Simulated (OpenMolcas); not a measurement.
Single-point calculation of MgH

MgH, multiplicity 2, computed with CASPT2/STO-3G (OpenMolcas 26.06).

A bond length was changed on purpose from its optimised value.

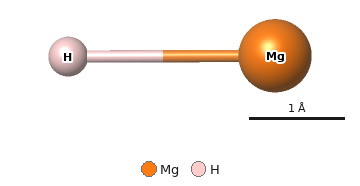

**Figure 1.** The structure as given in the input (ball-and-stick view, seen on its broad side). Sticks mark near contacts.

The input:
```
&GATEWAY
 BASLIB=$CurrDir
 COORD=input.xyz
 BASIS=STO-3G
 GROUP=NoSym

&SEWARD

&RASSCF
 FILEORB=$CurrDir/step2.RasOrb
 SPIN=2
 NACTEL=3 0 0
 INACTIVE=5
 RAS2=5
 ORBLISTING=Nothing

&CASPT2
 IPEA=0.25
 IMAGINARY=0.1
 FROZEN=1
```

File input.xyz:
```
2

Mg    -1.114047     0.365759    -0.578602
H      0.742670    -0.243830     0.385720
```

Launch command:
```bash
export MOLCAS_MEM=1860
pymolcas step3.input > step3.log
```

Output:
```
--- Start Module: gateway ---

                                              &GATEWAY

                       available to each process: 1.9 GB of memory, 1 thread

 Basis Set     1 Label: MG.STO-3G
 Basis set is read from library:.
 basistype.tbl is not found

 Basis Set     2 Label: H.STO-3G
 Basis set is read from library:.
 basistype.tbl is not found

++    Symmetry information:
      ---------------------

                    Character Table for C1

                             E
                    a        1  x, y, xy, Rz, z, xz, Ry, yz, Rx, I
--

++    Basis set information:
      ----------------------

      Basis set label: MG.STO-3G.........

      Electronic valence basis set:
      ------------------
      Associated Effective Charge  12.000000 au
      Associated Actual Charge     12.000000 au
      Nuclear Model: Point charge

      Shell  nPrim  nBasis  Cartesian Spherical Contaminant
         s       9       3        X
         p       6       2        X

      Basis set label: H.STO-3G.........

      Electronic valence basis set:
      ------------------
      Associated Effective Charge   1.000000 au
      Associated Actual Charge      1.000000 au
      Nuclear Model: Point charge

      Shell  nPrim  nBasis  Cartesian Spherical Contaminant
         s       3       1        X
--

++    Molecular structure info:
      -------------------------

                    ************************************************
                    **** Cartesian Coordinates / bohr, angstrom ****
                    ************************************************

     Center  Label                x              y              z                     x              y              z
        1      MG1             -2.105244       0.691184      -1.093399             -1.114047       0.365759      -0.578602
        2      H2               1.403443      -0.460772       0.728905              0.742670      -0.243830       0.385720
--

            Nuclear Potential Energy              2.91397110 au

--- Stop Module: gateway /rc=_RC_ALL_IS_WELL_ ---

--- Start Module: seward ---

                                              &SEWARD

                       available to each process: 1.9 GB of memory, 1 thread

               SEWARD will generate:
                  Multipole Moment integrals up to order  2
                  Kinetic Energy integrals
                  Nuclear Attraction integrals (point charge)
                  One-Electron Hamiltonian integrals
                  Velocity integrals
                  Orbital angular momentum around ( -1.9638   0.6447  -1.0199 )
                  Velocity quadrupole around ( -1.9638   0.6447  -1.0199 )
                  Two-Electron Repulsion integrals

                   Integrals are discarded if absolute value <: 1.00E-14
                   Integral cutoff threshold is set to       <: 1.00E-16

            Nuclear Potential Energy              2.91397110 au

      Basis set specifications :
      Symmetry species         a
      Basis functions           10

--- Stop Module: seward /rc=_RC_ALL_IS_WELL_ ---

--- Start Module: rasscf ---

                                              &RASSCF

                       available to each process: 1.9 GB of memory, 1 thread

      Header of the ONEINT file:
      --------------------------

      OrdInt status: non-squared

      Cartesian coordinates in angstrom:
      -----------------------------------------------------
      No.  Label        X            Y            Z
      -----------------------------------------------------
       1   MG1       -1.11404700   0.36575900  -0.57860200
       2   H2         0.74267000  -0.24383000   0.38572000
      -----------------------------------------------------
      Nuclear repulsion energy =    2.91397110

++    Wave function specifications:
      -----------------------------

      Number of closed shell electrons          10
      Number of electrons in active shells       3
      Max number of holes in RAS1 space          0
      Max nr of electrons in RAS3 space          0
      Number of inactive orbitals                5
      Number of active orbitals                  5
      Number of secondary orbitals               0
      Spin quantum number                      0.5
      State symmetry                             1
--

++    Orbital specifications:
      -----------------------

      Symmetry species                           1
                                                 a
      Frozen orbitals                            0
      Inactive orbitals                          5
      Active orbitals                            5
      RAS1 orbitals                              0
      RAS2 orbitals                              5
      RAS3 orbitals                              0
      Secondary orbitals                         0
      Deleted orbitals                           0
      Number of basis functions                 10
--

++    CI expansion specifications:
      ----------------------------

      Number of CSFs                            40
      Number of determinants                    50
      Number of root(s) required                 1
      Root chosen for geometry opt.              1
      CI root used                               1

      highest root included in the CI            1
      max. size of the explicit Hamiltonian     40
--

++    Optimization specifications:
      ----------------------------

      RASSCF algorithm: Conventional
      Maximum number of macro iterations       200
      Maximum number of SX iterations          100
      Threshold for RASSCF energy            1.000E-08
      Threshold for max MO rotation          1.000E-01
      Threshold for max BLB element          1.000E-04
      Level shift parameter                  5.000E-01
      Make Quasi-Newton update
--

      The MO-coefficients are taken from the file:
      step2.RasOrb
      Title: RASSCF average (pseudo-natural) orbitals

      Total molecular charge    0.00

      ************************************************************************************************************************
      *                                            Wave function control section                                             *
      ************************************************************************************************************************

                                         RASSCF iterations: Energy and convergence statistics
                                         ----------------------------------------------------

          iter iter root      energy       change     param      element    value   shift minimum  type update hh:mm:ss
 Nr of preliminary CI iterations:   1
        1   1    2    1  -197.54237123    0.00E+00  -2.01E-07    5   7 1  7.24E-08   0.00   0.00    SX    NO    0:00:00
        2   1    1    1  -197.54237123   -2.84E-14   0.00E+00    5   7 1  1.16E-08   0.00   0.00    SX    NO    0:00:00
        3   1    1    1  -197.54237123   -2.56E-13   0.00E+00    5   7 1  1.16E-08   0.00   0.00    SX    NO    0:00:00
        4   1    1    1  -197.54237123    1.14E-13   0.00E+00    5   7 1  1.16E-08   0.00   0.00    SX    NO    0:00:00
      Convergence after  4 iterations
        5   1    1    1  -197.54237123   -2.56E-13   0.00E+00    5   7 1  1.16E-08   0.00   0.00    SX    NO    0:00:00

      ************************************************************************************************************************
                                                      Wave function printout:
                       occupation of active orbitals, and spin coupling of open shells (u,d: Spin up or down)
      ************************************************************************************************************************

      Note: transformation to natural orbitals
      has been made, which may change the order of the CSFs.

      printout of CI-coefficients larger than  0.05 for root  1
      energy=    -197.542371
      conf/sym  11111     Coeff  Weight
             1  2u000  -0.96892 0.93881
             7  u0200  -0.06451 0.00416
             8  0u200  -0.06436 0.00414
            12  ud00u   0.16312 0.02661
            22  uu00d   0.09627 0.00927
            27  u0020  -0.06451 0.00416
            31  0u020  -0.06436 0.00414
            34  0u002  -0.08469 0.00717

      Natural orbitals and occupation numbers for root  1
      sym 1:   1.921923   0.991981   0.017166   0.017166   0.051764

      ************************************************************************************************************************
      *                                                    Final results                                                     *
      ************************************************************************************************************************

++    Final optimization conditions:
      ------------------------------

      Average CI energy                            -197.54237123
      RASSCF energy for state  1                   -197.54237123
      Super-CI energy                                 0.00000000
      RASSCF energy change                           -0.00000000
      Max change in MO coefficients               0.000E+00
      Max non-diagonal density matrix element     0.000E+00
      Maximum BLB matrix element                  1.157E-08
      (orbital pair   5,   7 in symmetry   1)
      Norm of electronic gradient            2.023E-08
--

      Final state energy(ies):
      ------------------------

::    RASSCF root number  1 Total energy:   -197.54237123
      Von Neumann Entropy (Root   1) =  0.81124

      Mulliken population analysis for root number:  1
      -----------------------------------------------

++    Molecular charges:
      ------------------

      Mulliken charges per centre
      ---------------------------

                MG1     H2
      Total   11.7378  1.2622

      N-E      0.2622 -0.2622

      Total electronic charge=   13.000000

      Total            charge=   -0.000000
--

      Expectation values of various properties for root number:  1
      -----------------------------------------------------------

++    Molecular properties:
      ---------------------

      Charge (e):
                      =   -0.0000
      Dipole Moment (debye):
      Origin of the operator (angstrom)=   -1.0392    0.3412   -0.5397
                   X= -2.1783E+00               Y=  7.1515E-01               Z= -1.1313E+00           Total=  2.5566E+00
      Quadrupole Moment (debye*angstrom):
      Origin of the operator (angstrom)=   -1.0392    0.3412   -0.5397
                  XX= -1.1435E+01              XY=  1.3435E+00              XZ= -2.1253E+00              YY= -7.7844E+00
                  YZ=  6.9777E-01              ZZ= -8.4471E+00
      In traceless form (debye*angstrom)
                  XX= -3.3196E+00              XY=  2.0152E+00              XZ= -3.1880E+00              YY=  2.1569E+00
                  YZ=  1.0467E+00              ZZ=  1.1628E+00
--

      Mulliken spin population analysis for root number:  1
      ---------------------------------------------------

++    Molecular charges:
      ------------------

      Mulliken spin population per centre
      ---------------------------

                MG1     H2
      Total    0.4478  0.5522

      Total electronic spin=    1.000000
--

      Average orbitals are written to the RASORB file
      Natural orbitals for root   1 are written to the RASORB.1 file
      Spin density orbitals for root   1 are written to the SPDORB.1 file

--- Stop Module: rasscf /rc=_RC_ALL_IS_WELL_ ---

--- Start Module: caspt2 ---

                                              &CASPT2

                       available to each process: 1.9 GB of memory, 1 thread

 ###############################################################################
 ###    WARNING: User changed nr of frozen orbitals.                         ###
 ###############################################################################

++    Wave function specifications:
      -----------------------------

      Number of closed shell electrons           8
      Number of electrons in active shells       3
      Max number of holes in RAS1 space          0
      Max number of electrons in RAS3 space      0
      Number of inactive orbitals                4
      Number of active orbitals                  5
      Number of secondary orbitals               0
      Spin quantum number                      0.5
      State symmetry                             1
      Number of CSFs                            40
      Number of CASSCF root(s) available         1
      CASPT2 state passed to geometry opt.       1
      A file JOBMIX will be created
      This is a CASSCF or RASSCF reference function
--

++    Orbital specifications:
      -----------------------

      Symmetry species                           1
                                                 a
      Frozen orbitals                            1
      Inactive orbitals                          4
      Active orbitals                            5
      Secondary orbitals                         0
      Deleted orbitals                           0
      Number of basis functions                 10
--

++    CASPT2 specifications:
      ----------------------

      Type of calculation                        SS-CASPT2
      Fock operator                              state-specific
      IPEA shift                                 0.25
      Real shift                                 0.00
      Imaginary shift                            0.10
      The input orbitals will be transformed to quasi-canonical
--

--------------------------------------------------------------------------------
 Estimated memory requirements:
  POLY3 :                   252280
  RHS:                      259037
  SIGMA :                   252000
  PRPCTL:                        0
 Available workspace:    232489467

++ CASPT2 computation for group   1

********************************************************************************
 Multi-State initialization phase begins for group   1
--------------------------------------------------------------------------------
********************************************************************************
 Compute H0 matrices for state    1
--------------------------------------------------------------------------------
--------------------------------------------------------------------------------
 H0 matrices have been computed.

********************************************************************************
  CASPT2 EQUATION SOLUTION
--------------------------------------------------------------------------------

  Total nr of CASPT2 parameters:
   Before reduction:         710
   After  reduction:         526

 Variance of |WF0>:       0.0866848777

 The contributions to the second order correlation energy in atomic units.
-----------------------------------------------------------------------------------------------------------------------------
  IT.      VJTU        VJTI        ATVX        AIVX        VJAI        BVAT        BJAT        BJAI        TOTAL       RNORM
-----------------------------------------------------------------------------------------------------------------------------
   1    -0.000893   -0.016213    0.000000    0.000000    0.000000    0.000000    0.000000    0.000000   -0.017105    0.000016
-----------------------------------------------------------------------------------------------------------------------------

  FINAL CASPT2 RESULT:

      Reference energy:        -197.5423712286
      E2 (Non-variational):      -0.0171057676
      Shift correction:          -0.0000071843
      E2 (Variational):          -0.0171129519
      Total energy:            -197.5594841804
      Residual norm:              0.0000000355
      Reference weight:           0.99656

      Contributions to the CASPT2 correlation energy
      Active & Virtual Only:          0.0000000000
      One Inactive Excited:          -0.0008925800
      Two Inactive Excited:          -0.0162131876

++ Denominators, etc.
--------------------------------------------------------------------------------------------------------------
 Report on small energy denominators, large coefficients, and large energy contributions.
CASE  SYMM ACTIVE-MIX  NON-ACTIVE INDICES          DENOMINATOR     RHS VALUE       COEFFICIENT     CONTRIBUTION
--

   (Skipping property calculation,
    use PROP keyword to activate)
--

  Total CASPT2 energies:
::    CASPT2 Root  1     Total energy:   -197.55948418

  A NEW JOBIPH FILE NAMED 'JOBMIX' IS PREPARED.
********************************************************************************
--- Stop Module: caspt2 /rc=_RC_ALL_IS_WELL_ ---

.##################.
.# Happy landing! #.
.##################.

    Timing: Wall=1.50 User=1.12 System=0.37
```

Key numbers:

- outcome: converged
- total energy: −197.559484 hartree
- CASSCF energy: −197.542371 hartree
- basis functions: 10
- hardware: 1 thread of Arm Neoverse V1, 112 GiB of memory available, shared host
- wall time: 1.8 s
- peak memory: 0.37 GiB
